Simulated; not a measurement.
**Molecular dynamics, with input and output: C2H2AlCl (part 2 of 3)**

Continued. System: C2H2AlCl. Method: UKS B3LYP/STO-3G. One setting was made poor on purpose. It belongs to a series of runs on one base structure; here: dynamics from the last frame of an earlier run.

Geometry of the input (Å):
```
Cl -0.6669  -2.4735  0.0919
C  -0.4779  -0.6826  0.1256
C  0.8585  -0.0853  0.1055
Al -0.4784  1.1471  -0.2168
H  1.8814  -0.5165  0.3039
H  -1.1199  2.4485  -0.6264
```

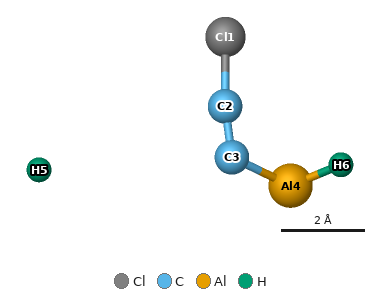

Fig. 1: The geometry at step 32 of the log (ball-and-stick view, seen at a tilt; atoms are numbered from 1 in the order of the input).

Trajectory as extended XYZ, continued:
```
6
Properties=species:S:1:pos:R:3:forces:R:3 step=3 time_fs=9.0 energy=-20980.78018 temperature=1435.8
Cl   -0.7323   -2.5196   -0.0060    0.2351   1.1392   0.2804
C    -0.3294   -0.6433    0.0970  -10.3519  -6.4902  -0.2944
C     0.7565   -0.0759    0.0710   16.8527   3.1186   0.8696
Al   -0.4647    1.1360   -0.0919   -2.1660   1.5829  -0.6829
H     1.9914   -0.3086    0.1331   -4.1830   0.1200  -0.3193
H    -0.9032    2.4046   -0.6860   -0.3869   0.5296   0.1466
6
Properties=species:S:1:pos:R:3:forces:R:3 step=5 time_fs=15.0 energy=-20981.79860 temperature=1871.4
Cl   -0.7282   -2.5269   -0.0890    0.2422   0.5753   0.2250
C    -0.3254   -0.7241    0.0532    0.4288   2.2312  -0.3741
C     0.8946   -0.0272    0.0316   -4.0193  -0.8480   0.5867
Al   -0.5511    1.1171   -0.0055    0.7152  -0.4605  -1.1177
H     1.7946   -0.5533    0.0658    2.8631  -0.6742  -0.1248
H    -0.8330    2.5008   -0.6320   -0.2299  -0.8238   0.8048
6
Properties=species:S:1:pos:R:3:forces:R:3 step=6 time_fs=18.0 energy=-20981.29045 temperature=1114.2
Cl   -0.7216   -2.5285   -0.1198    0.1638   0.6658   0.2438
C    -0.3166   -0.7223    0.0404    0.4619   1.8047  -0.3649
C     0.8986   -0.0209    0.0067    1.4849  -4.1709   0.8126
Al   -0.6069    1.1077    0.0224    1.4210  -0.4517  -1.2086
H     1.9657   -0.7251    0.0340   -3.0851   2.9598  -0.2940
H    -0.7647    2.5133   -0.6030   -0.4465  -0.8078   0.8110
6
Properties=species:S:1:pos:R:3:forces:R:3 step=8 time_fs=24.0 energy=-20981.37609 temperature=1443.2
Cl   -0.7049   -2.5490   -0.1738    0.2439   0.8916   0.1282
C    -0.2616   -0.7067   -0.0023   -3.6313  -0.8698   0.2189
C     0.8740   -0.0514   -0.0199   -2.3046   2.8880   0.4782
Al   -0.6930    1.0966    0.0744    2.5020  -3.6657  -0.2144
H     1.7906   -0.4752   -0.1692    3.8670  -1.1378  -0.4192
H    -0.6924    2.4437   -0.3800   -0.6770   1.8938  -0.1917
6
Properties=species:S:1:pos:R:3:forces:R:3 step=9 time_fs=27.0 energy=-20980.69198 temperature=1704.1
Cl   -0.6755   -2.5568   -0.2138    0.2145   1.0292   0.0920
C    -0.2549   -0.7005   -0.0186   -6.5438  -3.7206   0.3712
C     0.8205   -0.0329   -0.0306    9.5674   1.7054  -1.6836
Al   -0.7216    1.0770    0.0987    1.7490   0.1683  -0.8932
H     2.0258   -0.4926   -0.3517   -4.3200   1.8548   1.4869
H    -0.6998    2.5760   -0.3075   -0.6671  -1.0370   0.6267
6
Properties=species:S:1:pos:R:3:forces:R:3 step=11 time_fs=33.0 energy=-20980.29596 temperature=3668.0
Cl   -0.5742   -2.5676   -0.2893   -0.1235  -0.0735  -0.0392
C    -0.3200   -0.7653   -0.0277    1.7629   2.2799   0.2277
C     0.8467    0.0167   -0.0584  -17.6861   2.4551   4.3993
Al   -0.8010    1.0224    0.0924    2.9638  -0.8878  -0.0682
H     1.6627   -0.1489   -0.3767   13.9508  -3.1304  -4.6167
H    -0.8017    2.5484    0.0729   -0.8680  -0.6432   0.0971
6
Properties=species:S:1:pos:R:3:forces:R:3 step=12 time_fs=36.0 energy=-20977.59588 temperature=6526.2
Cl   -0.5365   -2.5736   -0.3202   -0.2875  -0.2550   0.0362
C    -0.3370   -0.7904   -0.0220    0.8725   1.1100  -0.1734
C     0.7573    0.0436   -0.0493    2.9363  -0.8806  -1.7045
Al   -0.8352    0.9976    0.0915    1.7068  -2.3699   0.0165
H     2.5942   -0.2182   -0.6522   -4.1140   0.3754   1.5063
H    -0.9491    2.3754    0.3842   -1.1141   2.0201   0.3190
6
Properties=species:S:1:pos:R:3:forces:R:3 step=14 time_fs=42.0 energy=-20976.08752 temperature=2707.7
Cl   -0.4918   -2.5652   -0.3823   -0.0608  -0.8890   0.0540
C    -0.3008   -0.8291    0.0056   -0.0933   1.8420  -0.5282
C     0.6833    0.1115   -0.0620    1.8173  -1.6144  -0.4861
Al   -0.8997    0.9258    0.1131   -1.1032   2.2183   2.3081
H     3.3028   -0.4504   -0.7823   -0.3351   0.0759   0.0966
H    -1.2388    2.2573    0.9575   -0.2249  -1.6328  -1.4443
6
Properties=species:S:1:pos:R:3:forces:R:3 step=15 time_fs=45.0 energy=-20976.18694 temperature=2522.1
Cl   -0.4658   -2.5665   -0.4058    0.0957  -0.6962   0.0975
C    -0.2337   -0.8282    0.0154   -1.1195   1.1029  -0.6113
C     0.7059    0.1295   -0.0584    1.4849  -0.3566  -0.3436
Al   -0.9483    0.8947    0.1203    0.1671   0.0594   1.4810
H     3.4924   -0.6288   -0.8748   -0.1463   0.0446   0.0450
H    -1.3718    2.0542    0.9966   -0.4819  -0.1541  -0.6686
6
Properties=species:S:1:pos:R:3:forces:R:3 step=17 time_fs=51.0 energy=-20975.64822 temperature=4101.7
Cl   -0.4324   -2.6086   -0.4372    0.2571  -0.0663   0.1059
C    -0.0666   -0.8511   -0.0201   -4.2327  -2.3051  -0.6357
C     0.7867    0.0878   -0.0357    2.2548   3.8637   0.2351
Al   -1.0322    0.8302    0.1438    1.5226  -1.5255   1.1471
H     3.8235   -1.0363   -1.3121   -0.0175   0.0077   0.0082
H    -1.5981    1.7302    1.2527    0.2157   0.0256  -0.8607
6
Properties=species:S:1:pos:R:3:forces:R:3 step=18 time_fs=54.0 energy=-20975.29904 temperature=2522.3
Cl   -0.4143   -2.6457   -0.4510    0.2589   0.5669   0.1515
C    -0.0156   -0.8585   -0.0554   -2.9623  -1.8669  -0.7439
C     0.8557    0.0773   -0.0169    0.5751   2.9417   0.6109
Al   -1.0757    0.8048    0.1572    1.1174  -1.0995   1.7116
H     3.8917   -1.2940   -1.5395   -0.0060   0.0036   0.0036
H    -1.7348    1.6182    1.4059    1.0169  -0.5458  -1.7338
6
Properties=species:S:1:pos:R:3:forces:R:3 step=20 time_fs=60.0 energy=-20974.64272 temperature=1213.4
Cl   -0.3966   -2.6943   -0.4300    0.2160   1.1810   0.1077
C     0.0441   -0.8797   -0.1165    0.8946   1.8305   0.0068
C     0.9717    0.0884    0.0135   -3.3514  -1.0580   0.4024
Al   -1.1494    0.8163    0.1722    0.6260  -1.5817   0.8699
H     4.0001   -1.5895   -1.8540   -0.0007   0.0009   0.0008
H    -2.0351    1.4345    1.4296    1.6154  -0.3727  -1.3876
6
Properties=species:S:1:pos:R:3:forces:R:3 step=21 time_fs=63.0 energy=-20974.55275 temperature=997.2
Cl   -0.3860   -2.7042   -0.4100    0.2028   2.0027   0.1857
C     0.0781   -0.8706   -0.1392    1.7841   0.0509   0.3432
C     0.9920    0.0713    0.0407   -3.0831  -1.3068   0.2002
Al   -1.1760    0.8310    0.1809   -0.2666  -0.2765  -0.3468
H     4.0018   -1.5021   -1.9408   -0.0001   0.0005   0.0003
H    -2.1379    1.3288    1.3839    1.3628  -0.4708  -0.3826
6
Properties=species:S:1:pos:R:3:forces:R:3 step=23 time_fs=69.0 energy=-20974.62666 temperature=1564.7
Cl   -0.3554   -2.7098   -0.3635    0.5113   2.5723   0.2424
C     0.1634   -0.8676   -0.1197   -1.5656  -4.0018  -0.1370
C     1.0063    0.0422    0.1313   -0.4385   1.8932   0.4952
Al   -1.1943    0.8812    0.1547    2.0383  -0.2232  -2.3031
H     4.0183   -1.2674   -2.1071    0.0006   0.0000  -0.0002
H    -2.0991    1.1741    1.2688   -0.5461  -0.2405   1.7027
6
Properties=species:S:1:pos:R:3:forces:R:3 step=24 time_fs=72.0 energy=-20974.92520 temperature=2325.8
Cl   -0.3403   -2.6946   -0.3306    0.4784   2.0841   0.1616
C     0.1812   -0.8940   -0.1049    0.0618  -1.3900   0.4250
C     0.9874    0.0773    0.1832   -2.3148  -0.0107  -0.1979
Al   -1.1951    0.9210    0.1197    1.2991  -0.2504  -0.4734
H     3.9709   -1.0857   -2.2271    0.0008  -0.0001  -0.0005
H    -2.0880    1.1776    1.3646    0.4748  -0.4330   0.0851
6
Properties=species:S:1:pos:R:3:forces:R:3 step=26 time_fs=78.0 energy=-20975.22043 temperature=2450.7
Cl   -0.3001   -2.6643   -0.2828    0.3012   0.7283  -0.0111
C     0.2190   -0.9469   -0.0819    1.5991   2.9293   1.3957
C     0.8786    0.1536    0.2805   -4.0448  -2.7234  -1.4572
Al   -1.1971    1.0082    0.0745    1.9120  -0.7951   0.3309
H     3.9258   -0.7700   -2.5374    0.0008  -0.0001  -0.0006
H    -1.9178    1.1172    1.4453    0.2317  -0.1390  -0.2578
6
Properties=species:S:1:pos:R:3:forces:R:3 step=27 time_fs=81.0 energy=-20975.36473 temperature=1783.7
Cl   -0.2800   -2.6458   -0.2484    0.0842  -0.2229  -0.1391
C     0.2303   -0.9691   -0.0685    1.3838   3.5355   1.4851
C     0.8042    0.1495    0.3308   -3.6212  -2.3317  -1.7109
Al   -1.1947    1.0431    0.0584    2.6252  -1.0259  -0.2982
H     3.8971   -0.6322   -2.6671    0.0007  -0.0001  -0.0006
H    -1.7991    1.0301    1.4236   -0.4727   0.0450   0.6636
6
Properties=species:S:1:pos:R:3:forces:R:3 step=29 time_fs=87.0 energy=-20975.52577 temperature=1799.6
Cl   -0.2616   -2.6131   -0.1926   -0.0752  -1.1964  -0.2937
C     0.2659   -0.9894   -0.0115   -0.8514  -2.1301  -0.4909
C     0.6280    0.1086    0.3818   -0.6523   3.9632  -0.0118
Al   -1.1653    1.0925    0.0404    1.5044  -1.1443   2.3699
H     3.8214   -0.6134   -2.7589    0.0006   0.0000  -0.0005
H    -1.7628    0.8504    1.5408    0.0739   0.5076  -1.5729
6
Properties=species:S:1:pos:R:3:forces:R:3 step=30 time_fs=90.0 energy=-20975.66861 temperature=2013.2
Cl   -0.2546   -2.6092   -0.1754   -0.0830  -1.5743  -0.2685
C     0.2825   -1.0110    0.0498   -0.7174  -2.8311  -0.6333
C     0.5335    0.1265    0.3591    0.1170   4.4667   0.1895
Al   -1.1369    1.1135    0.0279    0.5892  -0.6175   2.2498
H     3.8087   -0.6007   -2.7410    0.0006   0.0000  -0.0005
H    -1.7860    0.8551    1.4995    0.0937   0.5563  -1.5371
6
Properties=species:S:1:pos:R:3:forces:R:3 step=32 time_fs=96.0 energy=-20975.95154 temperature=2330.7
Cl   -0.2617   -2.6596   -0.1890    0.5841   0.2138   0.2094
C     0.3147   -1.0317    0.1836   -0.5132   0.3969  -0.3144
C     0.4578    0.2031    0.2844    0.5123  -1.3028  -0.0924
Al   -1.1117    1.1703   -0.0072    0.2585   0.5951  -0.5767
H     4.0548   -0.3919   -2.8063    0.0003   0.0000  -0.0003
H    -1.9421    0.9021    1.1857   -0.8421   0.0969   0.7744
6
Properties=species:S:1:pos:R:3:forces:R:3 step=33 time_fs=99.0 energy=-20975.84686 temperature=1663.9
Cl   -0.2790   -2.6942   -0.2034    1.0174   1.4546   0.6260
C     0.3354   -1.0281    0.2668   -1.0004  -1.0566  -0.9361
C     0.4464    0.2140    0.2519    0.4822  -1.0479   0.2557
Al   -1.1093    1.2038   -0.0248   -0.9816   0.2367   0.6733
H     4.0908   -0.3157   -2.8556    0.0002   0.0000  -0.0002
H    -2.1474    0.8573    1.1100    0.4821   0.4131  -0.6187
6
Properties=species:S:1:pos:R:3:forces:R:3 step=35 time_fs=105.0 energy=-20975.28601 temperature=1551.9
Cl   -0.3229   -2.7461   -0.2247    1.3803   2.2334   1.1515
C     0.3827   -1.0568    0.4298   -1.3082   0.8130  -2.0741
C     0.4763    0.2136    0.2394   -0.4118  -2.9943   0.7907
Al   -1.1089    1.2385   -0.0549   -0.8998  -0.7893   0.9516
H     4.0672   -0.2912   -2.8328    0.0003   0.0000  -0.0002
H    -2.3800    0.7220    0.8293    1.2392   0.7372  -0.8195
6
Properties=species:S:1:pos:R:3:forces:R:3 step=36 time_fs=108.0 energy=-20974.99555 temperature=1900.8
Cl   -0.3312   -2.7655   -0.2215    1.4863   2.4272   1.3623
C     0.4172   -1.0598    0.5195   -1.3817   1.4366  -2.7052
C     0.5122    0.2139    0.2440   -0.8336  -3.4746   1.1385
Al   -1.1030    1.2462   -0.0558    0.8065  -0.6402   0.1108
H     4.0291   -0.3287   -2.7408    0.0003   0.0000  -0.0003
H    -2.3494    0.6247    0.5714   -0.0778   0.2511   0.0939
6
Properties=species:S:1:pos:R:3:forces:R:3 step=38 time_fs=114.0 energy=-20974.32325 temperature=1410.1
Cl   -0.3502   -2.7887   -0.2417    1.6893   2.6392   1.7823
C     0.5042   -1.0501    0.6427   -1.7972  -2.8339  -2.4135
C     0.5657    0.1502    0.2615   -1.3498   0.9464   0.3939
Al   -1.0965    1.2473   -0.0371    0.2767  -1.5799   0.4583
H     3.9991   -0.3824   -2.3267    0.0005   0.0000  -0.0004
H    -2.4748    0.4629    0.2976    1.1805   0.8282  -0.2205
6
Properties=species:S:1:pos:R:3:forces:R:3 step=39 time_fs=117.0 energy=-20974.28092 temperature=1380.0
Cl   -0.3619   -2.8041   -0.2427    1.7341   2.6063   1.7071
C     0.5360   -1.1009    0.6594   -1.7503  -0.0338  -2.9101
C     0.5750    0.1472    0.2984   -1.5156  -1.7618   0.9299
Al   -1.1039    1.2424    0.0031    0.8464  -1.3532   0.3310
H     4.0484   -0.3227   -2.1995    0.0005   0.0000  -0.0004
H    -2.4456    0.4385    0.2290    0.6849   0.5425  -0.0576
6
Properties=species:S:1:pos:R:3:forces:R:3 step=41 time_fs=123.0 energy=-20974.39529 temperature=2149.1
Cl   -0.3660   -2.8346   -0.2272    1.7771   2.4325   1.6080
C     0.5742   -1.1890    0.6521   -1.9854   0.5095  -2.6917
C     0.5411    0.0809    0.3574   -1.3936  -2.2047   0.8554
Al   -1.1357    1.1956    0.0955    1.8457  -0.5412   0.1478
H     4.1918   -0.4364   -1.8689    0.0007   0.0001  -0.0004
H    -2.4572    0.4533    0.0741   -0.2444  -0.1961   0.0809
6
Properties=species:S:1:pos:R:3:forces:R:3 step=42 time_fs=126.0 energy=-20974.45635 temperature=1505.3
Cl   -0.3570   -2.8326   -0.2334    1.8793   2.2880   1.6731
C     0.5916   -1.2187    0.6344   -2.1242  -2.1821  -2.2749
C     0.4851    0.0133    0.3844   -1.1165   0.3966   0.4276
Al   -1.1441    1.1583    0.1201   -0.3879  -1.3098   0.0250
H     4.2945   -0.4887   -1.7704    0.0008   0.0000  -0.0005
H    -2.6188    0.3824    0.0602    1.7485   0.8073   0.1496
6
Properties=species:S:1:pos:R:3:forces:R:3 step=44 time_fs=132.0 energy=-20975.12622 temperature=2825.8
Cl   -0.2959   -2.7751   -0.2775    1.3524   1.0757   0.9832
C     0.5819   -1.2842    0.5071   -2.2736   1.9530  -1.6263
C     0.3708   -0.0089    0.4399    0.6414  -3.3904   0.6367
Al   -1.1755    1.0724    0.1326    0.4887   0.7076  -0.1330
H     4.5200   -0.7293   -1.6345    0.0006   0.0000  -0.0003
H    -2.5262    0.3858    0.0822   -0.2095  -0.3460   0.1398
6
Properties=species:S:1:pos:R:3:forces:R:3 step=45 time_fs=135.0 energy=-20975.18533 temperature=2646.0
Cl   -0.2600   -2.7402   -0.3025    0.7861  -0.1182   0.3768
C     0.5486   -1.3014    0.4441   -2.0147   4.0463  -0.7442
C     0.3181   -0.0197    0.4761    1.6872  -4.8937   0.5115
Al   -1.1856    1.0257    0.1265    0.7442   1.9160  -0.1890
H     4.6336   -0.9137   -1.5131    0.0006   0.0000  -0.0002
H    -2.4781    0.3486   -0.0031   -1.2033  -0.9505   0.0451
6
Properties=species:S:1:pos:R:3:forces:R:3 step=47 time_fs=141.0 energy=-20975.29432 temperature=2120.9
Cl   -0.2024   -2.6671   -0.3605    0.5255  -1.5020  -0.1235
C     0.4938   -1.2476    0.3560    0.0818  -5.7204  -1.4094
C     0.2848   -0.0978    0.5138   -0.7761   6.3023   1.4314
Al   -1.2348    0.9719    0.0982    0.6748   1.6843   0.0859
H     5.0466   -1.3204   -1.2283    0.0002   0.0000  -0.0001
H    -2.5064    0.2321   -0.1656   -0.5063  -0.7642   0.0157
6
Properties=species:S:1:pos:R:3:forces:R:3 step=48 time_fs=144.0 energy=-20975.48273 temperature=1425.5
Cl   -0.1664   -2.6542   -0.3893    0.0334  -2.5004  -0.6728
C     0.4684   -1.2602    0.3415   -0.1520  -0.5635  -0.3245
C     0.2847   -0.0784    0.5296   -0.2867   2.5024   0.8082
Al   -1.2680    0.9692    0.0909    0.0360   0.6000   0.0162
H     5.2246   -1.4254   -1.0469    0.0002   0.0000  -0.0001
H    -2.5385    0.1126   -0.1527    0.3691  -0.0385   0.1730
6
Properties=species:S:1:pos:R:3:forces:R:3 step=50 time_fs=150.0 energy=-20975.43325 temperature=944.1
Cl   -0.1025   -2.6594   -0.4319   -0.2731  -3.2594  -1.1633
C     0.4417   -1.2836    0.3419   -0.1739   3.5238   0.7258
C     0.2794   -0.0737    0.5545   -0.3296  -0.1978   0.0891
Al   -1.3186    0.9780    0.1070   -0.2028  -1.1471   0.0912
H     5.2882   -1.4747   -0.7528    0.0002   0.0000  -0.0001
H    -2.4919   -0.1222   -0.1541    0.9791   1.0805   0.2573
6
Properties=species:S:1:pos:R:3:forces:R:3 step=52 time_fs=156.0 energy=-20975.49332 temperature=1198.5
Cl   -0.0613   -2.7151   -0.4779    0.5504  -0.7206   0.2275
C     0.4117   -1.2566    0.3528    0.0011  -4.5665  -1.5725
C     0.2771   -0.0924    0.5490   -1.2030   5.6593   1.0322
Al   -1.3296    1.0001    0.1517    1.0198  -0.9274   0.3736
H     5.3153   -1.4005   -0.6761    0.0002   0.0000  -0.0001
H    -2.2563   -0.2119   -0.0908   -0.3685   0.5552  -0.0608
6
Properties=species:S:1:pos:R:3:forces:R:3 step=53 time_fs=159.0 energy=-20975.42614 temperature=1599.1
Cl   -0.0395   -2.7474   -0.5043    0.4084  -0.5886   0.1740
C     0.3757   -1.2804    0.3454   -0.5571   3.8491   0.1000
C     0.2631   -0.0350    0.5627    0.1898  -2.9133  -0.3922
Al   -1.3343    1.0181    0.1571    1.4708   0.0161   0.5099
H     5.3233   -1.3106   -0.7866    0.0002   0.0000   0.0000
H    -2.0838   -0.2361   -0.0818   -1.5121  -0.3633  -0.3916
6
Properties=species:S:1:pos:R:3:forces:R:3 step=55 time_fs=165.0 energy=-20975.64181 temperature=1719.9
Cl   -0.0001   -2.7990   -0.5684    0.6950   1.0781   0.9532
C     0.3393   -1.2327    0.2717   -0.5795  -0.3043  -0.9243
C     0.2667   -0.0281    0.5645   -0.6156  -0.3196  -0.2569
Al   -1.3483    1.0364    0.1122    0.8699  -1.2395   0.2382
H     5.3144   -1.1615   -1.0879    0.0001   0.0000   0.0000
H    -2.1925   -0.1972   -0.3277   -0.3700   0.7854  -0.0102
6
Properties=species:S:1:pos:R:3:forces:R:3 step=56 time_fs=168.0 energy=-20975.52678 temperature=1296.5
Cl    0.0236   -2.8162   -0.5940    0.7838   1.9823   1.2993
C     0.3275   -1.1825    0.2268   -0.4508  -7.1507  -2.9136
C     0.2932   -0.0406    0.5619   -1.5227   5.6885   1.1427
Al   -1.3609    1.0349    0.0869    0.9403  -1.2555   0.2619
H     5.3128   -1.1334   -1.2162    0.0001   0.0000   0.0000
H    -2.3662   -0.0782   -0.3991    0.2493   0.7355   0.2097
6
Properties=species:S:1:pos:R:3:forces:R:3 step=58 time_fs=174.0 energy=-20975.59693 temperature=782.6
Cl    0.0345   -2.8330   -0.6088    0.5613   1.5325   0.8511
C     0.2765   -1.1764    0.1416   -0.6410   1.4274   0.1470
C     0.3338    0.0162    0.6082   -1.6105  -2.3045  -1.5733
Al   -1.3994    1.0049    0.0486    2.1098  -0.1541   0.6612
H     5.3706   -1.1361   -1.2074    0.0001   0.0000   0.0000
H    -2.5795    0.1685   -0.3594   -0.4197  -0.5013  -0.0860
6
Properties=species:S:1:pos:R:3:forces:R:3 step=59 time_fs=177.0 energy=-20975.30526 temperature=833.8
Cl    0.0352   -2.8407   -0.6162    0.4381   0.9735   0.5489
C     0.2491   -1.1936    0.1057   -0.4131   5.5445   1.7955
C     0.3400    0.0555    0.6026   -1.5957  -5.8639  -2.7931
Al   -1.4130    0.9818    0.0402    0.9209  -0.7773   0.1951
H     5.4464   -1.1186   -1.2454    0.0000   0.0000   0.0000
H    -2.7211    0.1854   -0.3244    0.6497   0.1232   0.2536
```

The B3LYP/STO-3G dynamics run behind this (6 atoms in its input) took 2.7 min (wall time) on one thread (processor not recorded). Launch command: `dft run input.yaml --threads 1 --pin off --max-ram 2048MiB --backend cpu --events-out ev --progress --plain --runs-dir out`. The program was a development build.
